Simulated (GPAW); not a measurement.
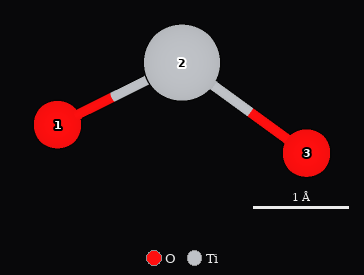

Figure 1. The input geometry (ball-and-stick view, seen at a tilt; atoms are numbered from 1 in the order of the input). Sticks mark near contacts. Bond lengths as drawn: O–Ti 1.63 Å.

Property calculation of TiO$_{2}$

- system: TiO$_{2}$, SMILES [O]=[Ti]=[O]
- method: PBE/real-space grid, scalar-relativistic datasets (GPAW 26.7.0)

The geometry comes from this level: PBE0-D4/def2-TZVP.

The program's output
```
Energy                  -21.73399 eV
Forces (eV/Ang)
O     0.3681    1.3643   -0.7111
Ti    0.2120   -1.2575    0.9262
O    -0.6654    0.0742   -0.4752
Dipole = 6.518 D
HOMO: -5.801 eV
LUMO                    -3.423 eV
Gap                     2.378 eV
```

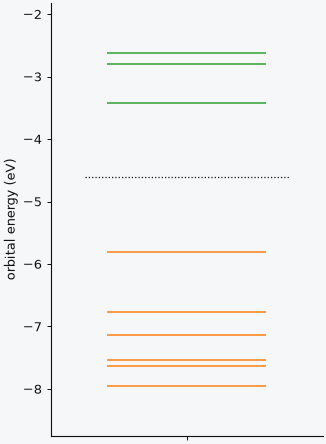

Figure 2. Orbital energies near the frontier; the dotted line parts filled from empty levels, and levels within 0.02 eV of each other stand side by side. Highest filled −5.80 eV, lowest empty −3.42 eV, 2.38 eV apart.

This output came from the following input.

Input (mol.py)
```python
import numpy as np
from ase.io import read
from ase.units import Debye
from gpaw import GPAW

atoms = read('mol.xyz')
atoms.center(vacuum=4.5)

calc = GPAW(mode='fd',
            h=0.25,
            xc='PBE',
            occupations={'name': 'fermi-dirac', 'width': 0.01},
            maxiter=100,
            symmetry='off',
            txt='mol.txt')
atoms.calc = calc

energy = atoms.get_potential_energy()
print(f'Energy                  {energy:.5f} eV')
forces = atoms.get_forces()
print('Forces (eV/Ang)')
for symbol, f in zip(atoms.symbols, forces):
    print(f'{symbol:2} {f[0]:9.4f} {f[1]:9.4f} {f[2]:9.4f}')
dipole = atoms.get_dipole_moment() / Debye
print(f'Dipole = {np.linalg.norm(dipole):.3f} D')
homo, lumo = calc.get_homo_lumo()
print(f'HOMO: {homo:.3f} eV')
print(f'LUMO                    {lumo:.3f} eV')
print(f'Gap                     {lumo - homo:.3f} eV')
```

File mol.xyz
```
3

O      0.921000     0.928800     0.444600
Ti     0.135000    -0.492000     0.331600
O     -1.056100    -0.436800    -0.776200
```

Launch command:
```bash
python3 -u mol.py | tee mol.out
```

Results in brief

| quantity | value |
| --- | --- |
| outcome | converged |
| energy relative to the program's reference atoms | −21.7340 eV |
| largest force | 1.582 eV/Å |
| HOMO | −5.80 eV |
| LUMO | −3.42 eV |
| dipole moment | 6.52 D |
| hardware | 1 thread of Arm Neoverse V1, 24 GiB of memory available, shared host |
| wall time | 7.5 s |
| peak memory | 0.28 GiB |

Remarks

On so coarse a grid the energy depends on the position of the molecule, which gives spurious forces.
